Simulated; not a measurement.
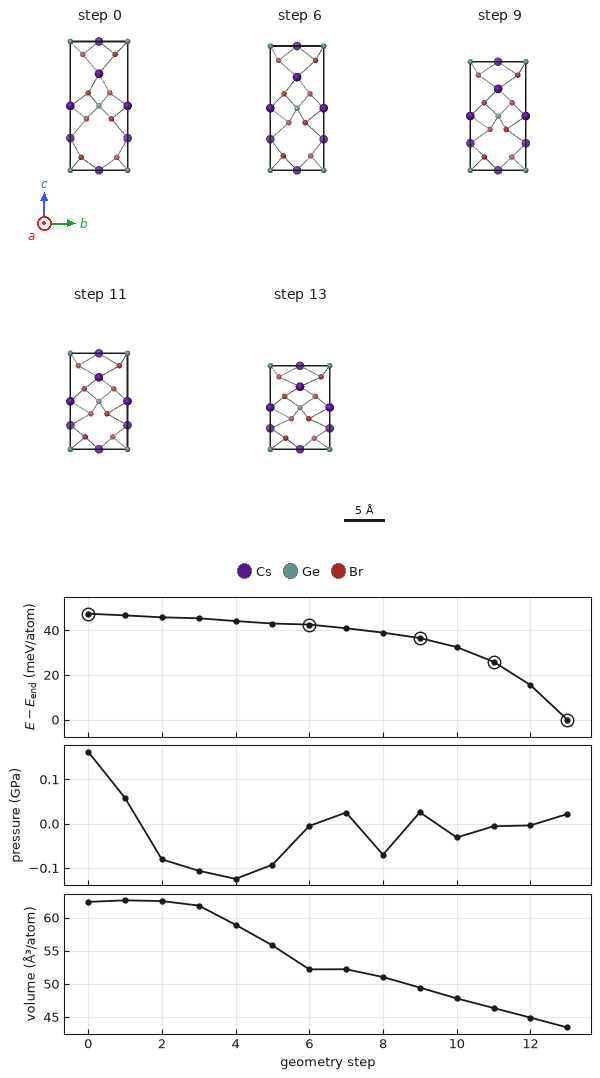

Frames of a relaxation of a crystal of Cs$_{2}$GeBr$_{4}$ (built on the Al2ZnS4-82 type type), marked on the history of the run. A ball-and-stick model of the conventional cell (2 times the calculation's cell), seen along the a axis. Lengths and directions refer to the drawn axes.

All numbers below come from DFT, r2SCAN+rVV10, plane waves, PAW.

Input
```yaml
crystal:
  lattice:
    - [-3.647767407, 3.647767407, 8.2056517034]
    - [3.647767407, -3.647767407, 8.2056517034]
    - [3.647767407, 3.647767407, -8.2056517034]
  atoms:
    - { symbol: Cs, position: [0.5, 0.5, 0.0] }
    - { symbol: Cs, position: [0.25, 0.75, 0.5] }
    - { symbol: Ge, position: [0.0, 0.0, 0.0] }
    - { symbol: Br, position: [0.1178971963, 0.0874811505, 0.4057983492] }
    - { symbol: Br, position: [0.6816828013, 0.7120988471, 0.5942016508] }
    - { symbol: Br, position: [0.2879011529, 0.8821028037, 0.9695839542] }
    - { symbol: Br, position: [0.9125188495, 0.3183171987, 0.0304160458] }
kpoints:
  mp_grid: { grid: [4, 4, 4] }
hamiltonian:
  xc: r2scan
  dispersion: rvv10
scf:
  occupations: { method: fermi_dirac, width: 0.03 }
relax:
  f_tol: 0.01
  cell: {}
  max_steps: 120
```

Command:
```bash
dft run input.yaml --threads 4 --pin off --max-ram 4608MiB --backend cpu --events-out ev --progress --plain --runs-dir out
```

Q: Describe the path.

A: The run was cut off at its time limit before the relaxation converged, so the last structure is only a point on the way. The largest moves relative to the cell, 0.86 Å, are those of Br4, Br5, Br6 and Br7. Br4 goes along [2 −2 −1]. Cs and Ge stay in place. The drawn cell changes as follows: a = b 7.296 → 7.557 Å (+3.6 %), c 16.411 → 10.646 Å (−35.1 %); the volume changes by −30.4 %. Among the contacts that change: Cs2–Br4 3.485 → 3.550 Å, Cs1–Br4 3.482 → 3.532 Å. Among the angles between lasting bonds that change: Br4–Cs2–Br5 90.3° → 139.1°, Cs2–Br4–Ge3 125.8° → 95.0°, Br4–Cs2–Br6 119.8° → 97.0°. The space group stays I-4 (No. 82). Over 13 geometry steps the energy falls by 47.4 meV per atom. Largest force component: 0.037 eV/Å at the start, 0.037 eV/Å at the end. Pressure: 0.16 GPa at the start and 0.02 GPa at the end. From step 0 to 6: Br atoms move most (0.63 Å), volume −16.3 %, energy −4.9 meV per atom. From step 6 to 9: Br atoms move most (0.13 Å), volume −5.3 %, energy −6.0 meV per atom. From step 9 to 11: Br atoms move most (0.10 Å), volume −6.2 %, energy −10.6 meV per atom. From step 11 to 13: Br atoms move most (0.06 Å), volume −6.3 %, energy −25.9 meV per atom.

| step | E − E(0), meV/atom | largest force component, eV/Å | pressure, GPa | volume, Å³/atom |
| --- | --- | --- | --- | --- |
| 0 | 0.00 | 0.0375 | 0.16 | 62.392 |
| 1 | -0.76 | 0.0212 | 0.06 | 62.628 |
| 2 | -1.62 | 0.0059 | -0.08 | 62.516 |
| 3 | -2.06 | 0.0128 | -0.11 | 61.840 |
| 4 | -3.30 | 0.0276 | -0.12 | 58.934 |
| 5 | -4.39 | 0.0258 | -0.09 | 55.822 |
| 6 | -4.87 | 0.0168 | 0.00 | 52.200 |
| 7 | -6.51 | 0.0107 | 0.03 | 52.218 |
| 8 | -8.48 | 0.0293 | -0.07 | 51.046 |
| 9 | -10.90 | 0.0376 | 0.03 | 49.447 |
| 10 | -14.94 | 0.0235 | -0.03 | 47.815 |
| 11 | -21.50 | 0.0366 | -0.01 | 46.364 |
| 12 | -31.94 | 0.0346 | 0.00 | 44.916 |
| 13 | -47.43 | 0.0373 | 0.02 | 43.423 |

Run time: the r2SCAN+rVV10 relaxation behind this (7 atoms in its input) was stopped at its time limit after 7.6 min of wall time on 4 threads of Arm Neoverse V1, with a peak memory of 3.1 GiB. The host was shared, and the program was a development build.
